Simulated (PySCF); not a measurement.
**C3H11NSi2: runs on many settings**

Which settings matter for C3H11NSi2 (`CN[SiH]1C[SiH2]C1`)?

The runs use PySCF 2.14.0, with density-fitted response routines of our own; the level of theory stands in each step. All values are computed, except where a source is named. Atoms are numbered from 0 throughout.

## Step 1: The starting structure

17 atoms, charge 0, multiplicity 1; geometry from: GFN2-xTB.

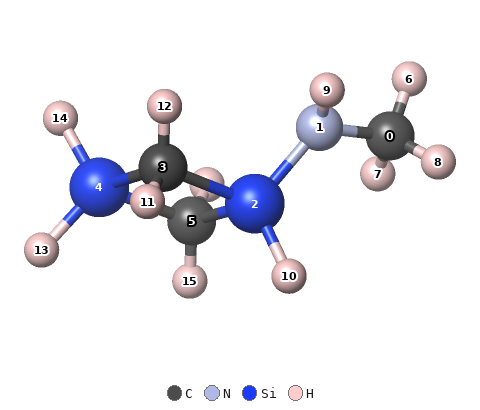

As it starts; carbon dark grey, nitrogen light blue, silicon blue, hydrogen pink, atoms numbered.

## Step 2: J couplings: PBE0/cc-pVDZ

What the job is given:

```
{"job": {"kind": "j", "xc": "PBE0", "basis": "cc-pVDZ"}, "charge": 0, "multiplicity": 1}
C      2.680658    -0.262139    -0.232915
N      1.475652     0.522022    -0.347820
Si     0.118713     0.255441     0.674972
C     -1.351064     1.330485     0.097850
Si    -2.368231    -0.219320    -0.372321
C     -0.875263    -1.297874     0.157843
H      3.224473    -0.259614    -1.179450
H      2.406034    -1.285949     0.008905
H      3.351220     0.105110     0.552643
H      1.674690     1.472249    -0.622261
H      0.398639     0.318308     2.121402
H     -1.792232     1.936675     0.882823
H     -1.138290     1.998670    -0.731389
H     -3.558878    -0.414028     0.459858
H     -2.733861    -0.317725    -1.787186
H     -1.088171    -1.999894     0.959243
H     -0.431088    -1.870386    -0.652108
```

With the program's defaults for keys left out, this is: PBE0/cc-pVDZ indirect spin-spin coupling, non-relativistic, gas phase.

The run is started by

```console
$ OMP_NUM_THREADS=1 python probes_run.py task.json out
```

One launch serves the whole session: the jobs run in the order shown.

What it wrote:

```text
coarse grid: 14392 points
cycle   1  E = -754.1330931628  dE =  5.125e-01  |g| = 5.685e-01  |ddm| = 7.189e+00
cycle   2  E = -754.0768452971  dE =  5.625e-02  |g| = 7.225e-01  |ddm| = 2.262e+00
cycle   3  E = -754.2154348421  dE = -1.386e-01  |g| = 4.793e-02  |ddm| = 1.252e+00
cycle   4  E = -754.2159583253  dE = -5.235e-04  |g| = 2.272e-02  |ddm| = 1.143e-01
cycle   5  E = -754.2160753149  dE = -1.170e-04  |g| = 5.705e-03  |ddm| = 4.291e-02
cycle   6  E = -754.2160827997  dE = -7.485e-06  |g| = 1.815e-03  |ddm| = 1.233e-02
final grid: 127560 points
cycle   7  E = -754.2322371214  dE = -1.838e-05  |g| = 8.127e-03  |ddm| = 5.148e-02
cycle   8  E = -754.2322257288  dE =  1.139e-05  |g| = 1.038e-02  |ddm| = 3.275e-02
cycle   9  E = -754.2322550131  dE = -2.928e-05  |g| = 4.910e-04  |ddm| = 1.852e-02
cycle  10  E = -754.2322550743  dE = -6.119e-08  |g| = 1.492e-04  |ddm| = 1.073e-03
cycle  11  E = -754.2322550797  dE = -5.371e-09  |g| = 2.442e-05  |ddm| = 2.716e-04
cycle  12  E = -754.2322550799  dE = -1.764e-10  |g| = 6.846e-06  |ddm| = 7.423e-05
converged SCF energy = -754.2322550799

Indirect spin-spin couplings (Hz)
  i      j    bonds     total        FC       PSO       DSO        SD
  0 C    1 N    1    -13.648   -12.810    -0.207    -0.090    -0.540
  0 C    2 Si   2     -0.464    -0.639     0.117     0.016     0.042
  0 C    3 C    3      2.193     2.264    -0.003    -0.068         -
  0 C    4 Si   4      0.182     0.170    -0.038     0.039     0.011
  0 C    5 C    3     -0.150    -0.145     0.001    -0.006         -
  0 C    6 H    1    133.811   132.623     0.470     0.718         -
  0 C    7 H    1    131.151   129.900     0.468     0.783         -
  0 C    8 H    1    131.867   130.628     0.505     0.733         -
  0 C    9 H    2     -0.963    -1.043     0.486    -0.406         -
  0 C   10 H    3      0.296     0.332     0.046    -0.082         -
  0 C   12 H    4     -0.214    -0.126     0.113    -0.201         -
  0 C   13 H    5     -0.179    -0.034     0.100    -0.244         -
  0 C   15 H    4     -0.155    -0.097     0.075    -0.134         -
  1 N    2 Si   1     19.961    21.855    -2.194     0.052     0.249
  1 N    3 C    2     -1.734    -1.780     0.054    -0.002    -0.005
  1 N    4 Si   3      0.811     0.838    -0.019    -0.011     0.003
  1 N    5 C    2     -3.371    -3.338     0.011     0.000    -0.044
  1 N    6 H    2     -0.967    -0.784    -0.243     0.062    -0.003
  1 N    7 H    2     -1.017    -0.754    -0.272     0.029    -0.020
  1 N    8 H    2      0.058     0.208    -0.247     0.079     0.019
  1 N    9 H    1    -73.733   -70.275    -2.767    -0.455    -0.236
  1 N   10 H    2     -1.756    -1.912     0.018     0.120     0.018
  1 N   11 H    3     -1.169    -1.258    -0.041     0.116     0.015
  1 N   12 H    3     -1.224    -1.178     0.003    -0.072     0.023
  1 N   13 H    4     -0.370    -0.479    -0.023     0.131     0.001
  1 N   14 H    4     -0.478    -0.517     0.008     0.033    -0.003
  1 N   15 H    3     -1.286    -1.382    -0.033     0.123     0.006
  1 N   16 H    3     -0.992    -0.968     0.041    -0.063    -0.002
  2 Si   3 C    1    -52.485   -51.652     0.502    -0.121    -1.215
  2 Si   4 Si   2    -15.485   -15.594    -0.060     0.015     0.154
  2 Si   5 C    1    -53.966   -53.295     0.540    -0.121    -1.089
  2 Si   6 H    3     -9.538    -9.551    -0.220     0.293    -0.060
  2 Si   7 H    3     -2.594    -2.665     0.139    -0.097     0.029
  2 Si   8 H    3      0.067     0.030    -0.053     0.093    -0.004
  2 Si   9 H    2     -1.782    -2.547     0.547     0.250    -0.032
  2 Si  10 H    1   -189.578  -189.883     0.987    -0.409    -0.273
  2 Si  11 H    2      5.997     6.184     0.002     0.049    -0.239
  2 Si  12 H    2      6.427     6.654    -0.092     0.059    -0.194
  2 Si  13 H    3     -2.093    -2.364     0.045     0.191     0.035
  2 Si  14 H    3     -3.095    -3.417     0.062     0.221     0.039
  2 Si  15 H    2      5.868     5.990     0.031     0.055    -0.208
  2 Si  16 H    2      7.096     7.358    -0.107     0.046    -0.201
  3 C    4 Si   1    -48.588   -47.516     0.269    -0.100    -1.241
  3 C    5 C    2      9.059     9.101    -0.069     0.028         -
  3 C    6 H    4      0.202     0.291     0.132    -0.220         -
  3 C    7 H    4     -0.199    -0.041     0.095    -0.254         -
  3 C    8 H    4     -0.283    -0.164     0.118    -0.237         -
  3 C    9 H    3      0.971     0.909    -0.037     0.099         -
  3 C   10 H    2      4.606     4.782     0.021    -0.197         -
  3 C   11 H    1    125.931   123.637     1.383     0.912         -
  3 C   12 H    1    128.452   126.181     1.337     0.934         -
  3 C   13 H    2      1.397     1.520     0.085    -0.209         -
  3 C   14 H    2      1.400     1.535     0.091    -0.226         -
  3 C   15 H    3      3.581     3.767     0.114    -0.299         -
  3 C   16 H    3      2.592     2.762     0.101    -0.271         -
  4 Si   5 C    1    -48.197   -47.199     0.336    -0.100    -1.234
  4 Si   9 H    4      0.249     0.119    -0.063     0.170     0.023
  4 Si  10 H    3     -1.692    -1.978     0.030     0.216     0.040
  4 Si  11 H    2      6.707     6.885    -0.064     0.109    -0.223
  4 Si  12 H    2      7.188     7.394    -0.067     0.101    -0.240
  4 Si  13 H    1   -185.369  -185.581     0.760    -0.265    -0.283
  4 Si  14 H    1   -189.181  -189.386     0.761    -0.264    -0.293
  4 Si  15 H    2      6.647     6.808    -0.046     0.108    -0.222
  4 Si  16 H    2      7.341     7.531    -0.053     0.094    -0.231
  5 C    6 H    4      0.357     0.390     0.106    -0.139         -
  5 C    8 H    4      0.153     0.223     0.128    -0.197         -
  5 C    9 H    3      2.837     3.041     0.213    -0.416         -
  5 C   10 H    2      8.819     8.995    -0.001    -0.176         -
  5 C   11 H    3      3.281     3.469     0.107    -0.296         -
  5 C   12 H    3      2.577     2.753     0.103    -0.278         -
  5 C   13 H    2      1.514     1.643     0.078    -0.207         -
  5 C   14 H    2      1.311     1.445     0.089    -0.223         -
  5 C   15 H    1    125.945   123.676     1.360     0.909         -
  5 C   16 H    1    129.085   126.854     1.294     0.937         -
  6 H    7 H    2    -11.885   -11.447     2.034    -2.472         -
  6 H    8 H    2     -8.501    -8.039     2.083    -2.546         -
  6 H    9 H    3      2.214     2.162     0.689    -0.637         -
  6 H   10 H    4     -0.799    -0.214     0.885    -1.470         -
  6 H   11 H    5     -0.531    -0.097     0.661    -1.094         -
  6 H   12 H    5     -0.221    -0.078     0.343    -0.487         -
  6 H   13 H    6     -0.494    -0.006     0.423    -0.910         -
  6 H   14 H    6     -0.152    -0.001     0.213    -0.364         -
  6 H   15 H    5     -0.319    -0.016     0.609    -0.912         -
  7 H    8 H    2    -10.645   -10.287     2.002    -2.359         -
  7 H    9 H    3     10.485    11.422     2.656    -3.594         -
  7 H   10 H    4      0.178     0.234    -0.070     0.014         -
  7 H   11 H    5     -0.573     0.011     0.569    -1.153         -
  7 H   12 H    5     -0.442    -0.028     0.531    -0.945         -
  7 H   13 H    6     -0.484    -0.013     0.263    -0.734         -
  7 H   14 H    6     -0.242    -0.000     0.176    -0.418         -
  7 H   15 H    5      0.249     0.084    -0.236     0.402         -
  7 H   16 H    5      0.644    -0.000    -0.989     1.633         -
  8 H    9 H    3      0.686     0.745     0.840    -0.899         -
  8 H   10 H    4      0.848     0.658    -0.164     0.354         -
  8 H   11 H    5     -0.236     0.142     0.441    -0.819         -
  8 H   12 H    5     -0.246     0.047     0.493    -0.785         -
  8 H   13 H    6     -0.485    -0.016     0.406    -0.875         -
  8 H   14 H    6     -0.385    -0.009     0.462    -0.838         -
  8 H   16 H    5     -0.240    -0.032     0.538    -0.747         -
  9 H   10 H    3     -2.015    -1.110     0.690    -1.595         -
  9 H   11 H    4     -0.363    -0.151     0.339    -0.551         -
  9 H   12 H    4      0.593    -0.044    -0.824     1.461         -
  9 H   13 H    5     -0.785    -0.032     0.504    -1.257         -
  9 H   14 H    5     -0.267    -0.004     0.265    -0.528         -
  9 H   15 H    4     -0.694     0.184     1.056    -1.934         -
  9 H   16 H    4     -0.634    -0.175     0.849    -1.308         -
 10 H   11 H    3      2.170     2.057    -0.039     0.152         -
 10 H   12 H    3      0.103     1.153     0.756    -1.806         -
 10 H   13 H    4      0.942     1.339     0.193    -0.590         -
 10 H   14 H    4      0.171     1.367     0.515    -1.710         -
 10 H   15 H    3      1.414     1.276    -0.040     0.177         -
 10 H   16 H    3     -0.144     0.871     0.750    -1.764         -
 11 H   12 H    2    -14.308   -14.619     2.198    -1.886         -
 11 H   13 H    3      4.183     4.068     0.023     0.093         -
 11 H   14 H    3      1.391     2.440     0.751    -1.800         -
 11 H   15 H    4      1.673     2.160     0.605    -1.093         -
 11 H   16 H    4     -2.087    -1.199     1.034    -1.922         -
 12 H   13 H    3      1.622     2.677     0.763    -1.818         -
 12 H   14 H    3      4.119     4.041     0.015     0.063         -
 12 H   15 H    4     -2.098    -1.209     1.038    -1.926         -
 12 H   16 H    4      1.840     2.268     0.547    -0.974         -
 13 H   14 H    2      5.116     6.651     0.465    -2.000         -
 13 H   15 H    3      4.007     3.897     0.021     0.088         -
 13 H   16 H    3      1.735     2.797     0.756    -1.817         -
 14 H   15 H    3      1.295     2.326     0.738    -1.769         -
 14 H   16 H    3      4.192     4.103    -0.002     0.091         -
 15 H   16 H    2    -14.303   -14.609     2.167    -1.861         -
```

Wall time 35 s (1 thread of Intel Xeon Platinum 8488C, shared host); peak memory 0.79 GiB.

This basis has no tight s functions, so the Fermi-contact terms are rough.

A choice of the couplings up to four bonds, sorted by the number of bonds, with means over like pairs; isotopes 13C, 1H, 15N, 29Si:

| pair | bonds | J (Hz) | Fermi contact (Hz) | dihedral (°) |
| --- | --- | --- | --- | --- |
| Si2–H10 | 1 | -189.6 | -189.9 | – |
| Si4–H14 | 1 | -189.2 | -189.4 | – |
| Si4–H13 | 1 | -185.4 | -185.6 | – |
| C0–H6 | 1 | 132.3 | 131.1 | – |
| C3–H12 | 1 | 128.8 | 126.5 | – |
| C3–H11 | 1 | 125.9 | 123.7 | – |
| N1–H9 | 1 | -73.7 | -70.3 | – |
| Si2–C3 | 1 | -53.2 | -52.5 | – |
| C3–Si4 | 1 | -48.4 | -47.4 | – |
| Si2–Si4 | 2 | -15.5 | -15.6 | – |
| H11–H12 | 2 | -14.3 | -14.6 | – |
| H6–H7 | 2 | -10.3 | -9.9 | – |
| C3–C5 | 2 | 9.1 | 9.1 | – |
| Si4–H12 | 2 | 7.3 | 7.5 | – |
| Si2–H12 | 2 | 6.8 | 7.0 | – |
| C3–H10 | 2 | 6.7 | 6.9 | – |
| Si4–H11 | 2 | 6.7 | 6.8 | – |
| Si2–H11 | 2 | 5.9 | 6.1 | – |
| H6–H9 | 3 | 4.5 | 4.8 | – |
| H12–H14 | 3 | 4.2 | 4.1 | 0 |
| H11–H13 | 3 | 4.1 | 4.0 | -4 |
| Si2–H6 | 3 | -4.0 | -4.1 | – |
| C3–H15 | 3 | 3.4 | 3.6 | – |
| Si2–H14 | 3 | -3.1 | -3.4 | – |
| C3–H16 | 3 | 2.6 | 2.8 | – |
| Si2–H13 | 3 | -2.1 | -2.4 | – |
| H9–H10 | 3 | -2.0 | -1.1 | -89 |
| H11–H16 | 4 | -2.1 | -1.2 | – |
| H12–H16 | 4 | 1.8 | 2.3 | – |
| H11–H15 | 4 | 1.7 | 2.2 | – |

The spin-dipole term was solved for some atoms only; pairs without it lack that part.

Quadrupole couplings from the field gradients of the same density:

| atom | isotope | eQq/h (MHz) | η |
| --- | --- | --- | --- |
| N1 | 14N | -4.761 | 0.36 |

## Step 3: Shielding tensors: PBE0/def2-SVPD

Same as in step 2 but for these lines:

```diff
@@ -1,2 +1,2 @@
-{"job": {"kind": "j", "xc": "PBE0", "basis": "cc-pVDZ"}, "charge": 0, "multiplicity": 1}
+{"job": {"kind": "nmr", "xc": "PBE0", "basis": "def2-SVPD", "pop": true, "gauge": [0, 0, 50], "grid": 0, "scf": {"max_cycle": 84}}, "charge": 0, "multiplicity": 1}
 C      2.680658    -0.262139    -0.232915
```

Method: common gauge origin PBE0/def2-SVPD NMR shielding, non-relativistic, gas phase.

What it wrote:

```text
final grid: 14392 points
cycle   1  E = -753.7710209397  dE =  4.092e-01  |g| = 5.640e-01  |ddm| = 5.167e+00
cycle   2  E = -753.7107535969  dE =  6.027e-02  |g| = 7.300e-01  |ddm| = 1.770e+00
cycle   3  E = -753.8520771512  dE = -1.413e-01  |g| = 5.288e-02  |ddm| = 1.016e+00
cycle   4  E = -753.8526804100  dE = -6.033e-04  |g| = 2.622e-02  |ddm| = 1.243e-01
cycle   5  E = -753.8528356310  dE = -1.552e-04  |g| = 6.474e-03  |ddm| = 3.741e-02
cycle   6  E = -753.8528454399  dE = -9.809e-06  |g| = 1.963e-03  |ddm| = 1.182e-02
cycle   7  E = -753.8528464457  dE = -1.006e-06  |g| = 2.711e-04  |ddm| = 2.897e-03
cycle   8  E = -753.8528464631  dE = -1.742e-08  |g| = 8.925e-05  |ddm| = 6.437e-04
cycle   9  E = -753.8528464654  dE = -2.268e-09  |g| = 1.270e-05  |ddm| = 1.709e-04
cycle  10  E = -753.8528464654  dE = -4.434e-11  |g| = 3.891e-06  |ddm| = 3.711e-05
converged SCF energy = -753.8528464654

GIAO shielding tensors (ppm)
atom      isotropic    diamagn.    paramagn.     s11        s22        s33       span
  0 C        8.934      91.787     -82.853   -829.120    -86.536    942.458   1771.577
  1 N     -796.389    -967.070     170.681  -1727.576  -1313.767    652.177   2379.753
  2 Si     716.054    2580.070   -1864.015    242.888    579.665   1325.610   1082.722
  3 C      204.404     371.380    -166.975  -1102.312    135.688   1579.836   2682.148
  4 Si     319.705     200.255     119.449   -288.568    415.581    832.101   1120.669
  5 C      296.661     535.477    -238.817  -1015.542    284.268   1621.257   2636.800
  6 H     -816.664   -3028.861    2212.197  -1549.886  -1261.202    361.096   1910.982
  7 H      103.948     607.781    -503.832   -857.677    100.684   1068.838   1926.516
  8 H      546.555    2190.307   -1643.752   -523.880    785.219   1378.327   1902.207
  9 H     -707.862   -1821.265    1113.403  -1883.881  -1139.682    899.978   2783.859
 10 H     2478.483    4597.282   -2118.800     -3.234   3682.422   3756.260   3759.494
 11 H      930.456    2614.320   -1683.864   -662.463   1328.711   2125.120   2787.583
 12 H     -945.901   -2728.351    1782.450  -2090.470  -1456.641    709.408   2799.879
 13 H     1140.383    1811.224    -670.841  -1022.321   1690.040   2753.428   3775.749
 14 H    -2332.719   -3974.994    1642.276  -3651.488  -3506.077    159.409   3810.897
 15 H      996.456    2767.276   -1770.820   -603.876   1432.296   2160.948   2764.824
 16 H     -873.826   -2578.740    1704.914  -2024.698  -1348.274    751.492   2776.190
```

Run time: 11 s. Hardware: 1 thread of Intel Xeon Platinum 8488C, shared host; peak memory 0.84 GiB.

The run ended normally, but its values are not to be used for the molecule: grid level 0 is too coarse; a common gauge origin replaces GIAOs, so the shieldings depend on where the origin lies.

## Step 4: Excited states and response: HCTH407/6-311G**

What the job is given:

```
{"job": {"kind": "uv", "xc": "HCTH407", "basis": "6-311G**", "nstates": 1, "ntriplets": 2, "tda": false, "scf": {"conv": 1e-15, "max_cycle": 69}}, "charge": 0, "multiplicity": 1}
C      2.600238    -0.254275    -0.225928
N      1.431382     0.506361    -0.337385
Si     0.115152     0.247778     0.654723
C     -1.310532     1.290570     0.094914
Si    -2.297184    -0.212740    -0.361151
C     -0.849005    -1.258938     0.153108
H      3.127739    -0.251826    -1.144066
H      2.333853    -1.247371     0.008638
H      3.250683     0.101957     0.536064
H      1.624449     1.428082    -0.603593
H      0.386680     0.308759     2.057760
H     -1.738465     1.878575     0.856338
H     -1.104141     1.938710    -0.709447
H     -3.452112    -0.401607     0.446062
H     -2.651845    -0.308193    -1.733570
H     -1.055526    -1.939897     0.930466
H     -0.418155    -1.814274    -0.632545
```

Level: TDDFT HCTH407/6-311G**, vertical, gas phase, core orbitals frozen in the response.

What it wrote, cut to the lines that bear on the results:

```text
final grid: 127560 points
cycle   1  E = -754.5911798226  dE =  7.478e-01  |g| = 8.745e-01  |ddm| = 3.214e+00
cycle   2  E = -754.1966520925  dE =  3.945e-01  |g| = 1.466e+00  |ddm| = 3.001e+00
cycle   3  E = -754.7818226648  dE = -5.852e-01  |g| = 1.313e-01  |ddm| = 2.373e+00
cycle   4  E = -754.7859019430  dE = -4.079e-03  |g| = 6.361e-02  |ddm| = 2.145e-01
cycle   5  E = -754.7867116366  dE = -8.097e-04  |g| = 2.048e-02  |ddm| = 7.335e-02
cycle   6  E = -754.7868070727  dE = -9.544e-05  |g| = 6.398e-03  |ddm| = 2.584e-02
cycle   7  E = -754.7868169125  dE = -9.840e-06  |g| = 9.652e-04  |ddm| = 7.268e-03
cycle   8  E = -754.7868171032  dE = -1.907e-07  |g| = 4.028e-04  |ddm| = 1.193e-03
cycle   9  E = -754.7868171466  dE = -4.343e-08  |g| = 5.637e-05  |ddm| = 4.725e-04
cycle  10  E = -754.7868171474  dE = -8.147e-10  |g| = 1.694e-05  |ddm| = 7.608e-05
[... 12 cycles left out ...]
cycle  23  E = -754.7868171475  dE = -1.137e-12  |g| = 9.577e-09  |ddm| = 8.658e-09
cycle  24  E = -754.7868171475  dE =  1.137e-12  |g| = 3.248e-09  |ddm| = 1.083e-08
cycle  25  E = -754.7868171475  dE = -2.046e-12  |g| = 6.356e-09  |ddm| = 3.561e-09
cycle  26  E = -754.7868171475  dE = -1.592e-12  |g| = 3.923e-09  |ddm| = 2.513e-09
cycle  27  E = -754.7868171475  dE =  5.002e-12  |g| = 2.263e-09  |ddm| = 1.713e-09
cycle  28  E = -754.7868171475  dE = -1.819e-12  |g| = 1.336e-09  |ddm| = 9.827e-10
cycle  29  E = -754.7868171475  dE =  1.137e-12  |g| = 6.235e-10  |ddm| = 7.927e-10
cycle  30  E = -754.7868171475  dE = -1.137e-12  |g| = 6.280e-10  |ddm| = 7.343e-10
cycle  31  E = -754.7868171475  dE =  4.547e-13  |g| = 1.793e-09  |ddm| = 1.868e-09
cycle  32  E = -754.7868171475  dE =  0.000e+00  |g| = 3.097e-09  |ddm| = 1.739e-09
converged SCF energy = -754.7868171475

Static polarisability (au): isotropic 83.688, principal 72.672 74.970 103.423

Singlet excitations
state   eV       nm        f      main configurations
  1   5.0075    247.6   0.00903   H->L 1.00

Triplet excitations (Tamm-Dancoff, eV): 4.9486 5.5237
```

Wall time 72 s (1 thread of Intel Xeon Platinum 8488C, shared host); peak memory 0.63 GiB.

All coordinates were scaled by 0.97, so these values belong to a distorted geometry and are kept out of the summary.

(Continued in part 2 of 2.)
